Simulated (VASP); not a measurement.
# Ta2Ge: energy above the fitted minimum against volume, fitted and tested on a withheld row

System: Ta2Ge, 2 Ta and 1 Ge in the cell, space group P4/mmm. From the study “Ta2Ge: structure and properties in VASP”.

Method: Birch-Murnaghan fit, PBEsol; plane waves and PAW; invented cell (VASP 6.6.1). The k-sampling is coarse for a metal, so the Fermi level, pressures and the shape of the cell carry errors. All values are for a static lattice at zero temperature.

The table, with one value held back:

| volume (Å³/atom) | energy above the fitted minimum (eV/atom) |
| --- | --- |
| 18.315 | 0.03518 |
| 18.704 | ? |
| 19.094 | 0.00401 |
| 19.484 | 0.00002 |
| 19.873 | 0.00277 |
| 20.263 | 0.01163 |
| 20.653 | 0.02602 |

What energy above the fitted minimum should the row at volume = 18.704 Å³/atom hold? Fit a suitable law to the other rows.

**Law.** Energy against volume follows the Birch–Murnaghan form, which is a polynomial in the Eulerian strain: third order, a cubic in t = (V/19.484)^(−2/3) − 1. In symbols, E = c0 + c1 t + c2 t² + c3 t³, with energy above the fitted minimum in eV/atom.

**Fit.** Least squares on 6 rows gives c0 = 1.8452e-5, c1 = 0.0374103, c2 = 18.9154 and c3 = 0.564167.

| volume (Å³/atom) | t | computed | fit | computed − fit |
| --- | --- | --- | --- | --- |
| 18.315 | 0.042111 | 0.03518 | 0.035180 | 0.000000 |
| 19.094 | 0.013571 | 0.00401 | 0.004011 | -0.000001 |
| 19.484 | 0 | 0.00002 | 0.000018 | 0.000002 |
| 19.873 | -0.013092 | 0.00277 | 0.002770 | 0.000000 |
| 20.263 | -0.025797 | 0.01163 | 0.011631 | -0.000001 |
| 20.653 | -0.0381 | 0.02602 | 0.026020 | 0.000000 |

The slope vanishes at t = -9.89e-4, so the minimum lies at V = 19.484 × (1 + t)^(−3/2) = 19.51 Å³/atom. There B = V d²E/dV² = (4/9)(1 + t)² (d²E/dt²) / V = 138 GPa.

**Prediction.** At volume = 18.704 Å³/atom, t = 0.027612, so the law predicts 0.015485 eV/atom. The computed value is 0.01549 eV/atom, within one unit of its last digit of the prediction. The row lies between fitted rows, so this is an interpolation. The miss is of the size of the rounding of the printed values.

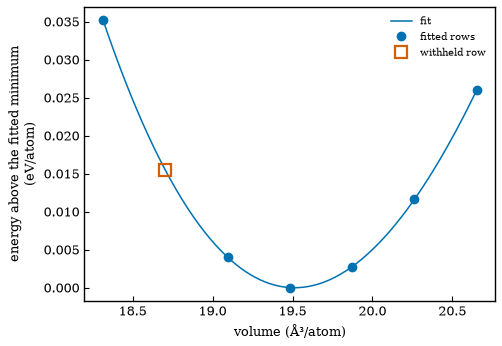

The rows, the fitted law and the withheld row.

Wall times in the study that this comes from, which may hold more runs than are used here (VASP, Ta2Ge, 3 atoms, cutoff 410 eV), all on 1 MPI rank of Intel Xeon 6975P-C (Granite Rapids), shared host:

| run | level | k-mesh | runs | wall time |
| --- | --- | --- | --- | --- |
| cell relaxation | PBEsol | 10×10×4 | 1 | 3.5 min |
| SCF | PBEsol | 10×10×4 | 8 | 36 to 48 s each |
| SCF and bands | PBEsol | 10×10×4 | 1 | 2.3 min |
| SCF and DOS | PBEsol | 14×14×5 | 1 | 72 s |
| SCF and bands | PBEsol, spin-orbit | 8×8×3 | 1 | 8.2 min |

[Hosts, paths, dates, database ids (printed as entryN), source tags and the programs' standing remarks are cut or masked in the printed files.]

[A measured line is paired with the nearest computed mode of its activity, which favours agreement.]

[In band tables of VASP the shares of atoms and orbitals are scaled to a sum of 1 inside the atoms' spheres.]
